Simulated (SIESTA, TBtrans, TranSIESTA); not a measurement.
# Green-function transport: 3 atomic layers of Si(001) between CoSi2(001) leads (relaxed at zero bias, lead layers held), part 2 of 4

A study of how the conductance of 3 atomic layers of Si(001) between CoSi2(001) leads (relaxed at zero bias, lead layers held) changes with the level of theory. The current runs along the third cell vector; the first and last atoms are layers of the leads.

SIESTA 5.4.2, TranSIESTA 5.4.2 and TBtrans 5.4.2; PBE, numerical atomic orbitals (DZP), PseudoDojo norm-conserving files converted to PSML; other levels are named step by step (the session's first sound run).

So far. Step 2 (Relaxation with the leads held): The path lists 8 of the run's 9 geometries; the energy of the last one is missing from the table. From the first geometry to the last the energy changes by -0.516 eV. Step 3 (One principal layer of the lead): SIESTA lists orbital radii in bohr. The longest on the lead's atoms, 6.84 bohr, is 3.62 Å, so two such orbitals overlap up to 7.24 Å; the nearest atoms of layers two apart are 12.30 Å apart.

**4. Self-consistent junction, 0 V**

This step: PBE, numerical atomic orbitals (DZP), PseudoDojo norm-conserving files converted to PSML; open system by non-equilibrium Green functions (TranSIESTA 5.4.2).

System of this step: 3 atomic layers of Si(001) between CoSi2(001) leads as built, then relaxed. The cell holds 41 atoms: 12 Co and 29 Si. Its edges and angles: a = 3.818 Å, b = 3.818 Å, c = 38.067 Å, α = 90.0°, β = 90.0°, γ = 90.0°. Regions: left electrode layer, 12 atoms (4 Co and 8 Si); scattering region, 17 atoms (4 Co and 13 Si); right electrode layer, 12 atoms (4 Co and 8 Si). The structure's axis is c.

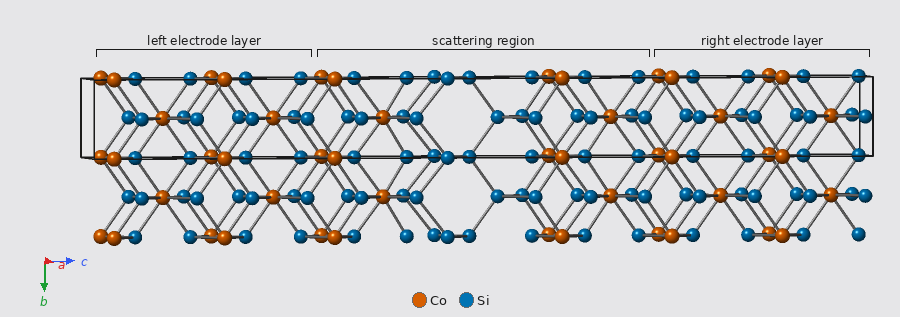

The cell of this step (cobalt orange, silicon blue). 1×2×1 cells are drawn. Some periodic images of atoms are drawn too.

Now the junction itself. A periodic cycle gives a start, then the density is found from Green functions with open boundaries, summed on a complex contour that starts below the deepest valence shell.

The input, DEV.fdf:

```
SystemLabel DEV
NumberOfAtoms 41
NumberOfSpecies 2
%block ChemicalSpeciesLabel
  1 27 Co
  2 14 Si
%endblock ChemicalSpeciesLabel
LatticeConstant 1.0 Ang
%block LatticeVectors
  3.818377 0.000000 0.000000
  0.000000 3.818377 0.000000
  0.000000 0.000000 38.066500
%endblock LatticeVectors
AtomicCoordinatesFormat Ang
%block AtomicCoordinatesAndAtomicSpecies
  0.000000 0.000000 0.675000 1
  1.909188 0.000000 2.025000 2
  0.000000 1.909188 2.025000 2
  1.909188 1.909188 3.375000 1
  1.909188 0.000000 4.725000 2
  0.000000 1.909188 4.725000 2
  0.000000 0.000000 6.075000 1
  1.909188 0.000000 7.425000 2
  0.000000 1.909188 7.425000 2
  1.909188 1.909188 8.775000 1
  1.909188 0.000000 10.125000 2
  0.000000 1.909188 10.125000 2
  0.000000 0.000000 11.459499 1
  1.909189 -0.000000 12.729593 2
  -0.000000 1.909189 12.757757 2
  1.909188 1.909189 14.145720 1
  1.909188 -0.000000 15.299402 2
  -0.000000 1.909188 15.454246 2
  -0.000000 -0.000000 16.975763 2
  1.909188 -0.000000 18.359115 2
  1.909188 1.909188 19.743774 2
  1.909188 -0.000000 21.424940 2
  -0.000000 1.909188 21.267807 2
  -0.000000 -0.000000 22.575563 1
  1.909188 -0.000000 24.003256 2
  -0.000000 1.909188 23.972328 2
  1.909189 1.909188 25.274215 1
  1.909188 -0.000000 26.638332 2
  -0.000000 1.909188 26.622827 2
  0.000000 0.000000 27.941500 1
  1.909188 0.000000 29.291500 2
  0.000000 1.909188 29.291500 2
  1.909188 1.909188 30.641500 1
  1.909188 0.000000 31.991500 2
  0.000000 1.909188 31.991500 2
  0.000000 0.000000 33.341500 1
  1.909188 0.000000 34.691500 2
  0.000000 1.909188 34.691500 2
  1.909188 1.909188 36.041500 1
  1.909188 0.000000 37.391500 2
  0.000000 1.909188 37.391500 2
%endblock AtomicCoordinatesAndAtomicSpecies
XC.Functional GGA
XC.Authors PBE
PAO.BasisSize DZP
PAO.EnergyShift 0.01 Ry
PAO.SplitNorm 0.15
Mesh.Cutoff 300 Ry
ElectronicTemperature 300 K
Spin non-polarized
MaxSCFIterations 200
SCF.MustConverge true
SCF.DM.Tolerance 0.002
SCF.H.Tolerance 0.03 eV
TS.SCF.DM.Tolerance 0.0001
TS.SCF.H.Tolerance 2.205e-04 Ry
SCF.Mixer.Method Pulay
SCF.Mixer.Weight 0.05
SCF.Mixer.History 10
WriteMullikenPop 1
%block kgrid.MonkhorstPack
  8 0 0 0.0
  0 8 0 0.0
  0 0 2 0.0
%endblock kgrid.MonkhorstPack
%block TS.Elecs
  Left
  Right
%endblock TS.Elecs
%block TS.Elec.Left
  HS ELEC.TSHS
  DM-init bulk
  chemical-potential Left
  semi-inf-direction -A3
  electrode-position 1
  bulk true
  Eta 0.0001 eV
  Out-of-core true
  tbt.Out-of-core false
%endblock TS.Elec.Left
%block TS.Elec.Right
  HS ELEC.TSHS
  DM-init bulk
  chemical-potential Right
  semi-inf-direction +A3
  electrode-position end -1
  bulk true
  Eta 0.0001 eV
  Out-of-core true
  tbt.Out-of-core false
%endblock TS.Elec.Right
%block TS.ChemPots
  Left
  Right
%endblock TS.ChemPots
%block TS.ChemPot.Left
  mu V/2
  contour.eq
    begin
      C-Left
      T-Left
    end
%endblock TS.ChemPot.Left
%block TS.Contour.C-Left
  part circle
  from -120.0 eV + V/2 to -10 kT + V/2
  points 40
  method g-legendre
%endblock TS.Contour.C-Left
%block TS.Contour.T-Left
  part tail
  from prev to inf
  points 10
  method g-fermi
%endblock TS.Contour.T-Left
%block TS.ChemPot.Right
  mu -V/2
  contour.eq
    begin
      C-Right
      T-Right
    end
%endblock TS.ChemPot.Right
%block TS.Contour.C-Right
  part circle
  from -120.0 eV - V/2 to -10 kT - V/2
  points 40
  method g-legendre
%endblock TS.Contour.C-Right
%block TS.Contour.T-Right
  part tail
  from prev to inf
  points 10
  method g-fermi
%endblock TS.Contour.T-Right
TS.Elecs.Neglect.Principal true
TS.Contours.Eq.Pole 2.5 eV
%block TS.Contours.nEq
  neq
%endblock TS.Contours.nEq
%block TS.Contour.nEq.neq
  part line
  from -|V|/2 - 5 kT to |V|/2 + 5 kT
  delta 0.02 eV
  method mid-rule
%endblock TS.Contour.nEq.neq
Diag.ParallelOverK true
SaveElectrostaticPotential true
DM.UseSaveDM true
SolutionMethod transiesta
TS.Voltage 0 eV
TS.SCF.dQ.Converge false
TS.Contours.nEq.Eta 0.005 eV
```

Run with:

```
OMP_NUM_THREADS=1 mpirun -n 4 siesta DEV.fdf > dzp.scf0.out
```

What it wrote:

```text
[set-up: chosen lines alone; mixer, timer, moment and ruler lines and repeats of a warning are left out throughout]
                           *  WELCOME TO SIESTA  *
reinit: Reading from file DEV.fdf
reinit: System Label: DEV
Semicore shell(s) with  8 electrons included in the valence for Co
# WARNING: This information might be incomplete!
siesta: System type = bulk
initatomlists: Number of atoms, orbitals, and projectors:     41   605   738
redata: Spin configuration                          = none
redata: Mesh Cutoff                                 =   300.0000 Ry
redata: Max. number of SCF Iter                     =      200
Total number of electrons:   320.000000
siesta: k-grid: Number of k-points = 77
Electrode: Left has very few k-points in the semi-infinite direction, at least 20 is recommended.
ts: Voltage                                         =    0.0000 Volts
ts: Electronic temperature                          =  300.000000 K
ts: Solution method                                 =    BTD
ts:           >> Electrodes <<
ts: >> Left
ts:   Semi-infinite direction for electrode         = negative wrt. E3
ts:   Chemical shift                                =    0.000000 eV
ts:   Electronic temperature                        =  300.000000 K
ts:   Bulk H, S in electrode region                 =    T
ts: >> Right
ts:   Semi-infinite direction for electrode         = positive wrt. E3
ts:   Chemical shift                                =    0.000000 eV
ts:   Electronic temperature                        =  300.000000 K
ts:   Bulk H, S in electrode region                 =    T
ts:            >> Residual contour <<
ts:    Number of poles                              =   16
ts:          >> Equilibrium contour <<
 Left principal cell is perfect!
 Right principal cell is perfect!
Attempting to read DM, EDM from TSDE file... Failed...
Attempting to read DM from file... Failed...
transiesta: Initialization run using siesta
InitMesh: MESH = 40 x 40 x 400 = 640000
InitMesh: Mesh cutoff (required, used) =   300.000   303.294 Ry
[...]
iscf     Eharris(eV)        E_KS(eV)     FreeEng(eV)     dDmax    Ef(eV) dHmax(eV)
   scf:    1   -52466.044628   -53081.741458   -53081.786155  1.722481 -3.552856 42.671673
   scf:    2   -52340.797671   -52941.913848   -52941.941655  0.233513 -3.416427242.941006
   scf:    3   -53353.841773   -53214.999847   -53215.022298  0.094910 -3.986948 86.966224
   scf:    4   -53307.805939   -53275.253342   -53275.280687  0.051465 -4.250557 41.492619
   scf:    5   -53276.333659   -53285.104290   -53285.134708  0.035933 -4.474168 41.254497
   scf:    6   -53309.983364   -53304.627099   -53304.653763  0.034910 -4.707197 13.539387
   scf:    7   -53307.935547   -53307.993664   -53308.019649  0.027968 -4.839701  6.373121
   scf:    8   -53308.508097   -53308.304970   -53308.330815  0.011702 -4.830494  3.294318
   scf:    9   -53308.547301   -53308.445753   -53308.471634  0.009330 -4.826697  0.999796
   scf:   10   -53308.999690   -53308.743615   -53308.769865  0.033797 -4.820786  1.474723
   scf:   11   -53309.181479   -53308.983046   -53309.009836  0.036341 -4.813908  0.943710
   scf:   12   -53309.152759   -53309.074521   -53309.101529  0.024126 -4.811654  0.315012
   scf:   13   -53309.111671   -53309.094945   -53309.122088  0.011844 -4.812236  0.075559
   scf:   14   -53309.100479   -53309.097899   -53309.125069  0.003101 -4.811884  0.072609
   scf:   15   -53309.100181   -53309.099094   -53309.126273  0.001120 -4.810848  0.042540
   scf:   16   -53309.101351   -53309.100280   -53309.127469  0.002346 -4.809897  0.043752
   scf:   17   -53309.101577   -53309.101023   -53309.128208  0.001645 -4.807928  0.021843
SCF Convergence by DM+H criterion
max |DM_out - DM_in|         :     0.0016448774
max |H_out - H_in|      (eV) :     0.0218429450
SCF cycle converged after 17 iterations
[...]
*  WELCOME TO TRANSIESTA  *
[...]
transiesta: Initializing bulk DM in electrodes.
[...]
transiesta: Charge distribution, target =    320.00000
Total charge                  [Q]  :    320.05622
Device                        [D]  :    118.08625
Left                          [E1] :    98.11210
Left                 / device [C1] :     1.93487
Right                         [E2] :    98.11210
Right                / device [C2] :     1.92300
Other                         [O]  :      1.88790
Excess charge                [dQ]  :  5.62217E-02
ts-q:         D        E1        C1        E2        C2         dQ
ts-q:   119.585    98.112     2.384    98.112     2.150  0.223E+01
[...]
iscf     Eharris(eV)        E_KS(eV)     FreeEng(eV)     dDmax    Ef(eV) dHmax(eV)
ts-scf:    1   -64856.742492   -64908.196796   -64908.196796  0.369697 -4.807928 51.439923
ts-q:   606.446    98.112  -222.722    98.112  -775.517 -0.514E+03
ts-scf:    2  8111804.238285  1941849.392339  1941849.392339630.057324 -4.807928**********
ts-q:   220.032    98.112  -219.463    98.112     2.003 -0.119E+03
ts-scf:    3   567323.715887   174673.022966   174673.022966629.697290 -4.807928**********
[... further lines left out ...]
ts-q:   118.218    98.112     1.873    98.112     1.793 -0.413E-02
ts-scf:   30   -64901.362994   -64901.353168   -64901.353168  0.001888 -4.807928  0.022747
ts-q:   118.218    98.112     1.872    98.112     1.793 -0.504E-02
ts-scf:   31   -64901.306397   -64901.329863   -64901.329863  0.001078 -4.807928  0.006942
ts-q:   118.219    98.112     1.871    98.112     1.792 -0.547E-02
ts-scf:   32   -64901.307275   -64901.318608   -64901.318608  0.000347 -4.807928  0.016089
ts-q:   118.219    98.112     1.871    98.112     1.792 -0.569E-02
ts-scf:   33   -64901.321139   -64901.319894   -64901.319894  0.000276 -4.807928  0.020297
ts-q:   118.218    98.112     1.871    98.112     1.793 -0.570E-02
ts-scf:   34   -64901.350653   -64901.335275   -64901.335275  0.000611 -4.807928  0.023671
ts-q:   118.218    98.112     1.872    98.112     1.793 -0.510E-02
ts-scf:   35   -64901.347205   -64901.341190   -64901.341190  0.000346 -4.807928  0.003318
ts-q:   118.218    98.112     1.872    98.112     1.793 -0.526E-02
ts-scf:   36   -64901.343215   -64901.342218   -64901.342218  0.000315 -4.807928  0.004567
ts-q:   118.218    98.112     1.872    98.112     1.793 -0.511E-02
ts-scf:   37   -64901.349923   -64901.346057   -64901.346057  0.000192 -4.807928  0.004442
ts-q:   118.218    98.112     1.872    98.112     1.794 -0.504E-02
ts-scf:   38   -64901.353016   -64901.349531   -64901.349531  0.000146 -4.807928  0.003383
ts-q:   118.217    98.112     1.872    98.112     1.794 -0.503E-02
ts-scf:   39   -64901.351011   -64901.350270   -64901.350270  0.000186 -4.807928  0.002023
ts-q:   118.217    98.112     1.872    98.112     1.794 -0.495E-02
ts-scf:   40   -64901.352088   -64901.351172   -64901.351172  0.000134 -4.807928  0.001484
ts-q:   118.217    98.112     1.872    98.112     1.794 -0.502E-02
ts-scf:   41   -64901.347249   -64901.349217   -64901.349217  0.000034 -4.807928  0.001171
SCF Convergence by DM+H criterion
max |DM_out - DM_in|         :     0.0000339314
max |H_out - H_in|      (eV) :     0.0011713257
     Q(TS) - Q(dev)          :    -0.0050189657
SCF cycle converged after 41 iterations
[...]
siesta: E_KS(eV) =           -53312.1070
[...]
Max    2.646743    constrained
[...]
Max    2.646743    constrained
[...]
transiesta: Charge distribution, target =    320.00000
Total charge                  [Q]  :    319.99498
Device                        [D]  :    118.21737
Left                          [E1] :    98.11210
Left                 / device [C1] :     1.87164
Right                         [E2] :    98.11210
Right                / device [C2] :     1.79387
Other                         [O]  :      1.88790
Excess charge                [dQ]  : -5.01897E-03
[...]
siesta: Final energy (eV):
siesta:  Band Struct. =   -8939.918364
siesta:       Kinetic =   23433.307536
siesta:       Hartree =   36143.198098
siesta:         Edftu =       0.000000
siesta:       Eso     =       0.000000
siesta:    Ext. field =       0.000000
siesta:         Exch. =   -9830.865860
siesta:         Corr. =    -587.074776
siesta:     Bulk bias =       0.000000
siesta:   Exch.-corr. =  -10417.940636
siesta:  Ion-electron =  -96457.434435
siesta:       Ion-ion =   -6013.237543
siesta:       Ekinion =       0.000000
siesta: D3 dispersion =       0.000000
siesta:         Total =  -53312.106980
ts:         E-dN  =       0.000000
ts:     Band Stru =   -3156.406417
ts:       Kinetic =    7971.704786
ts:      Ion-elec =  -92585.073922
ts:         Total =  -64901.349217
siesta:         Fermi =      -4.807928
[...]
WARNING: BASIS_ENTHALPY and BASIS_HARRIS_ENTHALPY files are deprecated. They will be removed in future releases.
[...]
Job completed
Job completed
```

Elapsed: 23 min, on 4 MPI ranks of Arm Neoverse V1, shared host; peak memory 1.6 GiB.

This step gave:

- orbitals: 605
- excess charge of the open region: -0.00502 e

The open region is not held to a fixed charge; it ends 0.0050 electron under neutrality, which is small.

**5. Transmission at zero bias**

This step: PBE, numerical atomic orbitals (DZP), PseudoDojo norm-conserving files converted to PSML; open system by non-equilibrium Green functions (TBtrans 5.4.2).

With the Hamiltonian fixed, the transmission follows on an energy grid along the real axis; no further self-consistency is needed.

The input, TBT.fdf:

```
TS.Voltage 0 eV
%block TBT.k
  14 0 0 0.0
  0 14 0 0.0
  0 0 1 0.0
%endblock TBT.k
%block TBT.Contour.line
  from -0.62 eV to 0.62 eV
  delta 0.04 eV
  method mid-rule
%endblock TBT.Contour.line
TBT.T.Bulk true
TBT.DOS.Gf true
TBT.T.Eig 0
TBT.Elecs.Eta 0.0001 eV
%include DEV.fdf
```

Run with:

```
OMP_NUM_THREADS=1 mpirun -n 4 tbtrans TBT.fdf > dzp.tbt0.out
```

What it wrote:

```text
[set-up: chosen lines alone; mixer, timer, moment and ruler lines and repeats of a warning are left out throughout]
                           *  WELCOME TO TBtrans  *
reinit: Reading from file TBT.fdf
reinit: System Label: DEV
tbt: Number of transport k-points = 100
tbt: Electronic temperature (reference)             =  300.0000 K
tbt: No applied bias
tbt:           >> Electrodes <<
tbt: >> Left
tbt:   Chemical shift                               =    0.000000 eV
tbt:   Electronic temperature                       =  300.000000 K
tbt:   Electrode self-energy imaginary Eta          =  0.1000E-03 eV
tbt: >> Right
tbt:   Chemical shift                               =    0.000000 eV
tbt:   Electronic temperature                       =  300.000000 K
tbt:   Electrode self-energy imaginary Eta          =  0.1000E-03 eV
ts:              >> TBtrans contour <<
 Left principal cell is perfect!
 Right principal cell is perfect!
Region (17): [A]-device
  [ 13 -- 29 ]
  [ 1 -- 12 ]
  [ 13 -- 19 ]
  [ 30 -- 41 ]
  [ 21 -- 29 ]
Region (3): [TRI] device region
tbt: [memory] sum of electrode and sparse: 25.971 MB
tbt: Estimated file size of DEV.TBT.nc: 7.200 MB
[...]
Currents (ensure entire Fermi function window):
Left -> Right, V [V] / I [A]:  0.00000     V /  0.00000     A
Left -> Right, V [V] / P [W]:  0.00000     V /  0.00000     W
```

It took 6.6 min on 4 MPI ranks; peak memory 0.29 GiB.

Numbers from this step:

```yaml
transmission_at_the_fermi_level: 0.4796
open_channels_of_the_lead: 1.545
conductance: 0.4693 G₀
conductance_per_area: 2.49e14 S/m²
```

One spin. Table of transmission by energy, zero at the Fermi level:

```csv
energy (eV),transmission
-0.600,0.441
-0.520,0.491
-0.400,0.534
-0.320,0.507
-0.240,0.511
-0.120,0.464
-0.040,0.462
0.000,0.480
0.040,0.482
0.120,0.428
0.240,0.372
0.320,0.364
0.400,0.353
0.520,0.375
0.600,0.320
```

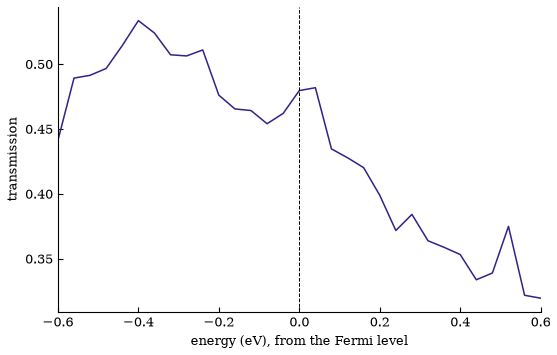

Transmission against energy.

At the mean Fermi level; k in fractions of b1, b2. Transmission by k, the first 40 of 100 rows:

```csv
k1,k2,weight,t
-0.4286,0,0.0102,0.01175
-0.3571,0,0.0102,0.1488
-0.2857,0,0.0102,0.7219
-0.2143,0,0.0102,1.277
-0.1429,0,0.0102,1.585
-0.07143,0,0.0102,1.626
0,0,0.005102,1.569
0.5,0,0.005102,0.007209
-0.4286,0.07143,0.0102,0.0297
-0.3571,0.07143,0.0102,0.7885
-0.2857,0.07143,0.0102,0.9912
-0.2143,0.07143,0.0102,1.122
-0.1429,0.07143,0.0102,1.485
-0.07143,0.07143,0.0102,1.69
0,0.07143,0.0102,1.632
0.07143,0.07143,0.0102,1.69
0.1429,0.07143,0.0102,1.485
0.2143,0.07143,0.0102,1.122
0.2857,0.07143,0.0102,0.9912
0.3571,0.07143,0.0102,0.7885
0.4286,0.07143,0.0102,0.0297
0.5,0.07143,0.0102,0.006193
-0.4286,0.1429,0.0102,0.07445
-0.3571,0.1429,0.0102,0.02878
-0.2857,0.1429,0.0102,0.867
-0.2143,0.1429,0.0102,1.137
-0.1429,0.1429,0.0102,1.221
-0.07143,0.1429,0.0102,1.447
0,0.1429,0.0102,1.54
0.07143,0.1429,0.0102,1.447
0.1429,0.1429,0.0102,1.221
0.2143,0.1429,0.0102,1.137
0.2857,0.1429,0.0102,0.867
0.3571,0.1429,0.0102,0.02878
0.4286,0.1429,0.0102,0.07445
0.5,0.1429,0.0102,2.64e-10
-0.4286,0.2143,0.0102,2.64e-10
-0.3571,0.2143,0.0102,0.06984
-0.2857,0.2143,0.0102,0.1958
-0.2143,0.2143,0.0102,1.055
```

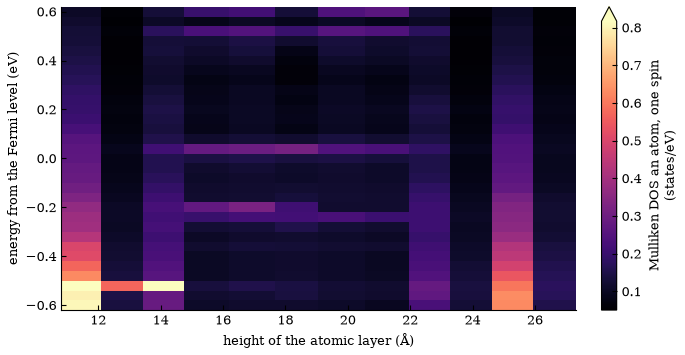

Mulliken DOS an atom, one spin over height of the atomic layer and energy from the Fermi level.

One spin. Table of open channels of the lead by energy, zero at the Fermi level:

```csv
energy (eV),open channels of the lead
-0.600,2.08
-0.480,2.24
-0.320,1.89
-0.200,1.65
-0.080,1.50
0.000,1.54
0.080,1.54
0.200,1.28
0.320,1.18
0.480,1.16
0.600,0.913
```

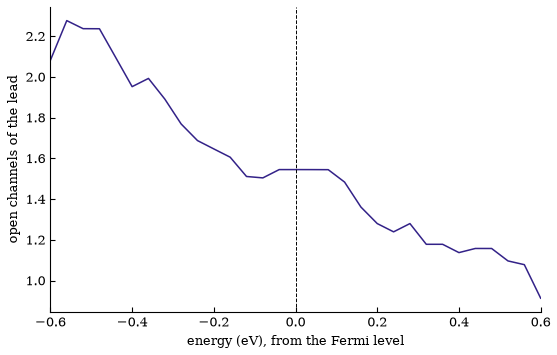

Open channels of the lead, plotted against energy.

One spin; device region. Density of states, device against energy, zero at the Fermi level; read off at these points:

```csv
energy (eV),"density of states, device (states/eV)"
-0.600,3.54
-0.520,6.12
-0.480,3.28
-0.320,2.66
-0.240,3.29
-0.200,3.22
-0.080,2.18
0.000,2.31
0.040,3.33
0.080,2.14
0.200,1.84
0.320,1.48
0.480,1.74
0.520,2.61
0.600,2.33
```

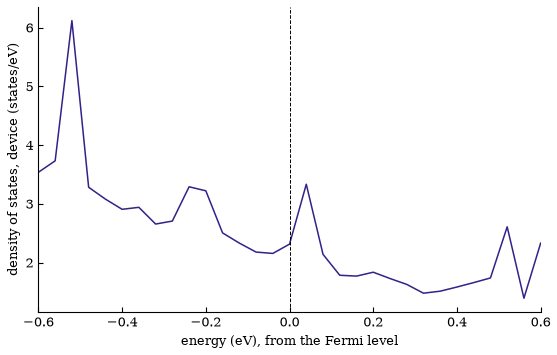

Density of states, device against energy.

The conductance is 0.469 G0. By hand: With G0 = 2e²/h = 77.48 µS, G = 0.469 × 77.48 µS = 36.4 µS, a resistance of 27.5 kΩ a cell. Per area that is a resistance of 0.00401 Ω µm², or 2.79 fΩ m² once the contact resistance of the lead's 1.539 channels (thermal mean) is taken off.

**6. The junction at zero bias, case periodic cell**

This step: PBE, numerical atomic orbitals (DZP), PseudoDojo norm-conserving files converted to PSML; periodic run of the junction (SIESTA 5.4.2).

Changed here: periodic cell. A periodic run needs no contour and no self-energies in its cycle; at zero bias it agrees with the open one where the leads screen well.

Edit DEV.fdf of step 4 so:

```diff
@@ -67,6 +67,4 @@
 SCF.MustConverge true
-SCF.DM.Tolerance 0.002
-SCF.H.Tolerance 0.03 eV
-TS.SCF.DM.Tolerance 0.0001
-TS.SCF.H.Tolerance 2.205e-04 Ry
+SCF.DM.Tolerance 0.0001
+SCF.H.Tolerance 0.001 eV
 SCF.Mixer.Method Pulay
@@ -164,5 +162,3 @@
 DM.UseSaveDM true
-SolutionMethod transiesta
-TS.Voltage 0 eV
-TS.SCF.dQ.Converge false
-TS.Contours.nEq.Eta 0.005 eV
+SolutionMethod diagon
+TS.HS.Save true
```

Run with:

```
OMP_NUM_THREADS=1 mpirun -n 4 siesta DEV.fdf > periodic.scf0.out
```

What it wrote:

```text
[...]
initatomlists: Number of atoms, orbitals, and projectors:     41   605   738
siesta: k-grid: Number of k-points = 77
Attempting to read DM from file... Failed...
InitMesh: MESH = 40 x 40 x 400 = 640000
[...]
iscf     Eharris(eV)        E_KS(eV)     FreeEng(eV)     dDmax    Ef(eV) dHmax(eV)
[...]
scf:   24   -53309.101334   -53309.101327   -53309.128490  0.000083 -4.610114  0.003305
   scf:   25   -53309.101333   -53309.101330   -53309.128493  0.000055 -4.610020  0.002952
   scf:   26   -53309.101333   -53309.101332   -53309.128494  0.000047 -4.610015  0.001639
   scf:   27   -53309.101333   -53309.101332   -53309.128494  0.000021 -4.609989  0.000973
[...]
SCF Convergence by DM+H criterion
max |DM_out - DM_in|         :     0.0000205638
max |H_out - H_in|      (eV) :     0.0009733924
SCF cycle converged after 27 iterations
siesta:         Total =  -53309.101332
siesta:         Fermi =      -4.609989
Job completed
```

Elapsed: 8.5 min, on 4 MPI ranks; peak memory 1.6 GiB.

Counted from each run's Fermi level, the end layer's on-site energies lie 0.037 eV from those of the bulk electrode, a small step on average.

(Continued in part 3 of 4.)

[Logs are printed without paths, hosts, clocks, repeated set-up lines and the standing remarks that a program may print on its own settings, such as how far it seeks lower states.]

[Hosts, paths, dates, database ids (printed as entryN), source tags and the programs' standing remarks are cut or masked in the printed files.]

[The hand estimate by Mott's formula is printed only where it lies within 25 % of the full integral.]
